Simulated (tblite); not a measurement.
## C$_{2}$H$_{6}$Si (charge +1): geometry relaxation (part 1 of 2)

C$_{2}$H$_{6}$Si, charge +1, multiplicity 2, SMILES C[Si+]C, computed with GFN2-xTB geometry optimisation, gas phase (tblite 0.8.0).

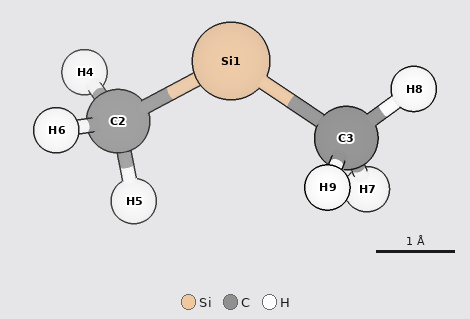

The starting structure (ball-and-stick view, seen at a tilt; atoms are numbered from 1 in the order of the input).

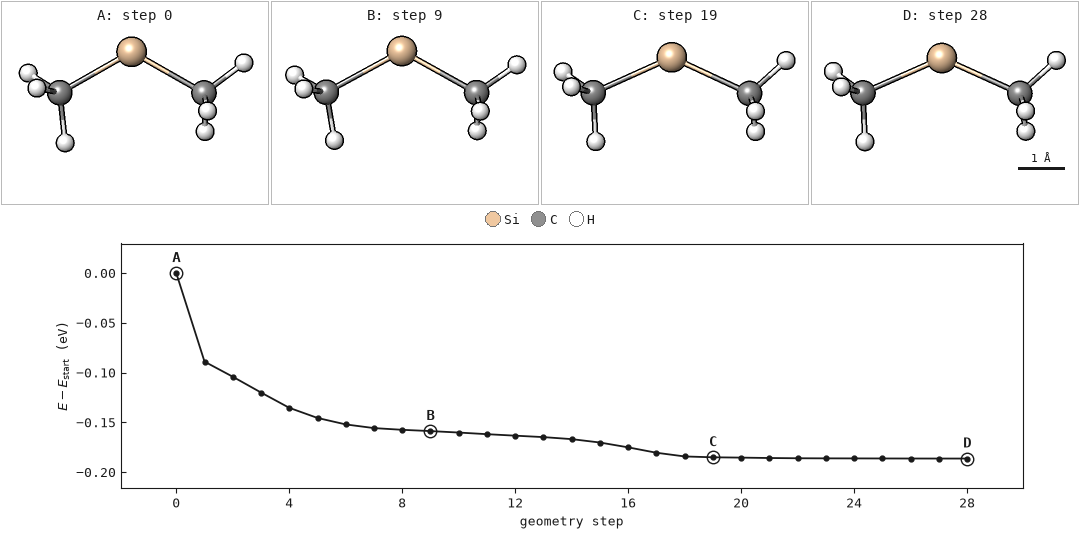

Frames of the relaxation (ball-and-stick view, seen at a tilt) above the curves, on which the letters mark them (steps are counted from 0).

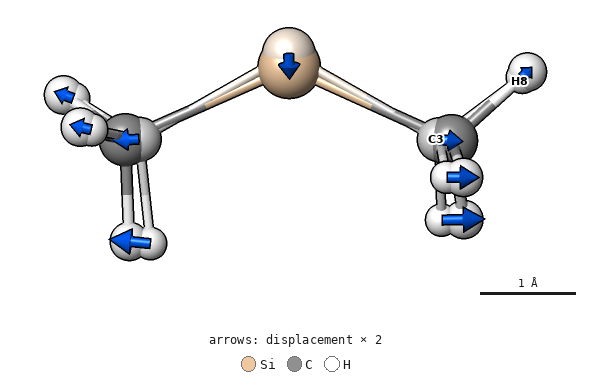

Start (faint) and end (solid) with the displacements as blue arrows, magnified 2 times (ball-and-stick view, seen at a tilt). The two geometries are laid on each other by the best rigid fit. The largest move after the best rigid fit is that of H7, 0.23 Å. Largest moves by element: H 0.23 Å, C 0.15 Å, Si 0.14 Å. Distances before and after: Si1–C2 1.812 → 1.888 Å, Si1–C3 1.827 → 1.887 Å, C2–H5 1.119 → 1.092 Å, C3–H8 1.108 → 1.093 Å. Among the angles that change: C2–Si1–C3 120.8° → 131.4°, Si1–C3–H9 108.0° → 110.6°, Si1–C2–H5 113.4° → 111.0°. Over 28 geometry steps the energy falls by 0.186 eV. Largest force component: 1.9 eV/Å at the start, 0.006 eV/Å at the end. (Atoms are counted from 1 in the order of the input.)

The input and output of the run follow.

**The input**
```
{"job": {"kind": "relax", "xc": "GFN2-xTB", "basis": "xTB"}, "charge": 1, "multiplicity": 2}
Si     0.073200     0.396400     0.454000
C     -0.302900    -0.898700     1.663600
C      1.800200     0.760500    -0.018700
H     -1.174500    -1.487500     1.368900
H      0.564800    -1.571900     1.877100
H     -0.569500    -0.419900     2.635200
H      2.350100    -0.155300    -0.209400
H      1.864300     1.435600    -0.894400
H      2.285300     1.267800     0.829200
```

The first line tells a small driver script what to run in tblite; the rest is the geometry in Å.

Launched with:
```bash
OMP_NUM_THREADS=1 python <driver script> task.json out
```

**The program's output**
```
step      E/eV     max force
  0    -232.96043    2.242
  1    -233.04929    0.460
  2    -233.06446    0.353
  3    -233.08033    0.354
  4    -233.09569    0.385
  5    -233.10588    0.407
  6    -233.11238    0.292
  7    -233.11607    0.140
  8    -233.11779    0.135
  9    -233.11907    0.093
 10    -233.12054    0.124
 11    -233.12218    0.146
 12    -233.12368    0.147
 13    -233.12512    0.155
 14    -233.12716    0.190
 15    -233.13056    0.249
 16    -233.13542    0.288
 17    -233.14084    0.240
 18    -233.14455    0.103
 19    -233.14540    0.063
 20    -233.14572    0.050
 21    -233.14612    0.051
 22    -233.14637    0.040
 23    -233.14647    0.025
 24    -233.14652    0.020
 25    -233.14658    0.023
 26    -233.14663    0.020
 27    -233.14666    0.013
 28    -233.14667    0.009
```

**Trajectory as extended XYZ (Å, eV, eV/Å), 29 frames, from step=0 to step=28**
```
9
Properties=species:S:1:pos:R:3:forces:R:3 step=0 energy=-232.96043
Si    0.0732    0.3964    0.4540   -0.6490   0.7290  -0.7960
C    -0.3029   -0.8987    1.6636   -0.3100  -1.1200   1.9170
C     1.8002    0.7605   -0.0187    1.0640   1.0240  -0.4120
H    -1.1745   -1.4875    1.3689    0.0820  -0.1820   0.1110
H     0.5648   -1.5719    1.8771   -0.6130   0.3700  -0.2670
H    -0.5695   -0.4199    2.6352    0.0830  -0.3510  -0.4380
H     2.3501   -0.1553   -0.2094    0.1320  -0.1030  -0.1790
H     1.8643    1.4356   -0.8944    0.1840  -0.3260   0.3150
H     2.2853    1.2678    0.8292    0.0270  -0.0410  -0.2520
9
Properties=species:S:1:pos:R:3:forces:R:3 step=1 energy=-233.04929
Si    0.0639    0.4069    0.4426   -0.3670   0.0820  -0.2130
C    -0.3073   -0.9147    1.6910   -0.2210  -0.1480   0.3750
C     1.8154    0.7751   -0.0246    0.3720   0.1910  -0.0870
H    -1.1733   -1.4901    1.3705   -0.0210  -0.2810   0.1500
H     0.5560   -1.5666    1.8733   -0.2210   0.0400  -0.1050
H    -0.5683   -0.4249    2.6290   -0.0740  -0.1360   0.1860
H     2.3519   -0.1567   -0.2120    0.0560   0.0810  -0.1460
H     1.8669    1.4309   -0.8899    0.2830   0.0440  -0.1240
H     2.2857    1.2673    0.8257    0.1920   0.1270  -0.0360
9
Properties=species:S:1:pos:R:3:forces:R:3 step=2 energy=-233.06446
Si    0.0565    0.4092    0.4378   -0.1190  -0.0350  -0.1030
C    -0.3117   -0.9186    1.7000   -0.2060   0.0590  -0.0050
C     1.8234    0.7798   -0.0267    0.0280   0.0450  -0.0020
H    -1.1736   -1.4954    1.3734   -0.0490  -0.2800   0.1650
H     0.5513   -1.5654    1.8710   -0.1060  -0.0330  -0.0610
H    -0.5696   -0.4278    2.6319   -0.1130  -0.0800   0.3170
H     2.3531   -0.1554   -0.2148    0.0630   0.0810  -0.1340
H     1.8723    1.4314   -0.8918    0.2900   0.0990  -0.1760
H     2.2893    1.2695    0.8247    0.2120   0.1450  -0.0020
9
Properties=species:S:1:pos:R:3:forces:R:3 step=3 energy=-233.08033
Si    0.0474    0.4108    0.4307    0.1240  -0.1410   0.0180
C    -0.3207   -0.9213    1.7087   -0.1400   0.2190  -0.2400
C     1.8310    0.7856   -0.0287   -0.2080  -0.0270   0.0300
H    -1.1750   -1.5068    1.3799   -0.0880  -0.2440   0.1690
H     0.5444   -1.5650    1.8675   -0.0410  -0.0480  -0.0290
H    -0.5733   -0.4324    2.6417   -0.1240  -0.0670   0.3090
H     2.3558   -0.1525   -0.2206    0.0450   0.1030  -0.0990
H     1.8840    1.4338   -0.8974    0.2590   0.0910  -0.1300
H     2.2974    1.2749    0.8237    0.1740   0.1150  -0.0300
9
Properties=species:S:1:pos:R:3:forces:R:3 step=4 energy=-233.09569
Si    0.0395    0.4104    0.4225    0.3040  -0.1980   0.1180
C    -0.3335   -0.9210    1.7159   -0.0680   0.2340  -0.2980
C     1.8365    0.7929   -0.0310   -0.2800  -0.0470   0.0230
H    -1.1785   -1.5245    1.3908   -0.0900  -0.1360   0.1670
H     0.5350   -1.5649    1.8627   -0.0320  -0.0020  -0.0070
H    -0.5799   -0.4395    2.6579   -0.1060  -0.0850   0.1690
H     2.3597   -0.1470   -0.2291    0.0070   0.1350  -0.0450
H     1.9023    1.4378   -0.9053    0.1800   0.0510  -0.0290
H     2.3097    1.2829    0.8212    0.0840   0.0490  -0.0980
9
Properties=species:S:1:pos:R:3:forces:R:3 step=5 energy=-233.10588
Si    0.0379    0.4071    0.4179    0.3320  -0.1820   0.1480
C    -0.3447   -0.9180    1.7184   -0.0260   0.1210  -0.1900
C     1.8377    0.7987   -0.0330   -0.1880  -0.0210  -0.0080
H    -1.1825   -1.5404    1.4023   -0.0670  -0.0140   0.1460
H     0.5263   -1.5641    1.8586   -0.0470   0.0530   0.0030
H    -0.5866   -0.4471    2.6722   -0.0760  -0.1010  -0.0040
H     2.3627   -0.1402   -0.2365   -0.0150   0.1310  -0.0060
H     1.9196    1.4413   -0.9114    0.0850   0.0180   0.0510
H     2.3204    1.2897    0.8170    0.0030  -0.0050  -0.1420
9
Properties=species:S:1:pos:R:3:forces:R:3 step=6 energy=-233.11238
Si    0.0426    0.4019    0.4175    0.2390  -0.1200   0.1180
C    -0.3523   -0.9147    1.7176   -0.0100  -0.0190  -0.0300
C     1.8360    0.8023   -0.0346   -0.0330   0.0160  -0.0370
H    -1.1862   -1.5502    1.4122   -0.0520   0.0670   0.1030
H     0.5197   -1.5623    1.8560   -0.0490   0.0700   0.0110
H    -0.5922   -0.4539    2.6804   -0.0520  -0.0890  -0.1140
H     2.3643   -0.1335   -0.2412   -0.0090   0.0870   0.0070
H     1.9318    1.4438   -0.9140    0.0040   0.0110   0.0730
H     2.3270    1.2937    0.8116   -0.0370  -0.0220  -0.1310
9
Properties=species:S:1:pos:R:3:forces:R:3 step=7 energy=-233.11607
Si    0.0503    0.3966    0.4202    0.0990  -0.0520   0.0630
C    -0.3559   -0.9132    1.7159   -0.0070  -0.1050   0.0760
C     1.8341    0.8040   -0.0361    0.0870   0.0340  -0.0510
H    -1.1891   -1.5534    1.4191   -0.0590   0.0820   0.0530
H     0.5158   -1.5601    1.8552   -0.0250   0.0400   0.0220
H    -0.5959   -0.4589    2.6820   -0.0420  -0.0520  -0.1230
H     2.3649   -0.1284   -0.2432    0.0200   0.0270  -0.0030
H     1.9376    1.4453   -0.9137   -0.0440   0.0290   0.0390
H     2.3293    1.2952    0.8063   -0.0290  -0.0040  -0.0770
9
Properties=species:S:1:pos:R:3:forces:R:3 step=8 energy=-233.11779
Si    0.0562    0.3931    0.4231    0.0140  -0.0150   0.0270
C    -0.3571   -0.9140    1.7155   -0.0060  -0.1080   0.0810
C     1.8341    0.8048   -0.0374    0.1110   0.0250  -0.0450
H    -1.1915   -1.5526    1.4227   -0.0740   0.0570   0.0170
H     0.5142   -1.5586    1.8555    0.0050  -0.0080   0.0340
H    -0.5982   -0.4616    2.6801   -0.0440  -0.0130  -0.0660
H     2.3654   -0.1259   -0.2438    0.0490  -0.0120  -0.0190
H     1.9386    1.4465   -0.9128   -0.0560   0.0510  -0.0060
H     2.3294    1.2955    0.8027    0.0010   0.0230  -0.0230
9
Properties=species:S:1:pos:R:3:forces:R:3 step=9 energy=-233.11907
Si    0.0607    0.3902    0.4257   -0.0230   0.0020   0.0050
C    -0.3581   -0.9163    1.7163   -0.0050  -0.0720   0.0410
C     1.8358    0.8056   -0.0391    0.0820   0.0050  -0.0280
H    -1.1948   -1.5512    1.4256   -0.0810   0.0260  -0.0090
H     0.5133   -1.5579    1.8564    0.0280  -0.0570   0.0470
H    -0.6008   -0.4637    2.6780   -0.0460   0.0210   0.0010
H     2.3668   -0.1244   -0.2447    0.0720  -0.0300  -0.0330
H     1.9384    1.4485   -0.9125   -0.0560   0.0620  -0.0410
H     2.3297    1.2964    0.7999    0.0310   0.0440   0.0170
9
Properties=species:S:1:pos:R:3:forces:R:3 step=10 energy=-233.12054
Si    0.0654    0.3867    0.4286   -0.0300   0.0090  -0.0090
C    -0.3599   -0.9202    1.7181   -0.0030  -0.0140  -0.0140
C     1.8394    0.8070   -0.0417    0.0240  -0.0160  -0.0040
H    -1.2003   -1.5498    1.4292   -0.0720  -0.0060  -0.0340
H     0.5125   -1.5584    1.8583    0.0340  -0.1030   0.0610
H    -0.6051   -0.4660    2.6762   -0.0400   0.0490   0.0640
H     2.3701   -0.1229   -0.2468    0.0880  -0.0280  -0.0450
H     1.9377    1.4522   -0.9132   -0.0540   0.0570  -0.0590
H     2.3311    1.2986    0.7968    0.0540   0.0540   0.0400
9
Properties=species:S:1:pos:R:3:forces:R:3 step=11 energy=-233.12218
Si    0.0705    0.3827    0.4316   -0.0120   0.0050  -0.0150
C    -0.3625   -0.9253    1.7204   -0.0010   0.0430  -0.0530
C     1.8445    0.8087   -0.0451   -0.0340  -0.0280   0.0210
H    -1.2084   -1.5486    1.4333   -0.0360  -0.0260  -0.0540
H     0.5115   -1.5608    1.8617    0.0050  -0.1280   0.0700
H    -0.6111   -0.4682    2.6756   -0.0220   0.0600   0.0940
H     2.3758   -0.1213   -0.2503    0.0880   0.0020  -0.0520
H     1.9364    1.4577   -0.9152   -0.0510   0.0270  -0.0490
H     2.3342    1.3024    0.7935    0.0630   0.0450   0.0370
9
Properties=species:S:1:pos:R:3:forces:R:3 step=12 energy=-233.12368
Si    0.0750    0.3790    0.4342    0.0160  -0.0070  -0.0120
C    -0.3652   -0.9299    1.7225    0.0000   0.0700  -0.0490
C     1.8493    0.8102   -0.0481   -0.0600  -0.0220   0.0350
H    -1.2168   -1.5481    1.4363    0.0180  -0.0230  -0.0610
H     0.5102   -1.5652    1.8661   -0.0530  -0.1180   0.0690
H    -0.6172   -0.4695    2.6764    0.0040   0.0480   0.0750
H     2.3831   -0.1195   -0.2549    0.0720   0.0470  -0.0500
H     1.9342    1.4633   -0.9178   -0.0490  -0.0160  -0.0150
H     2.3384    1.3068    0.7907    0.0530   0.0210   0.0080
```

Time and hardware: a run of the GFN2-xTB geometry optimisation behind this (9 atoms in its input) took 0.07 s of wall time on one thread of Arm Neoverse V2. The host was shared with other jobs.
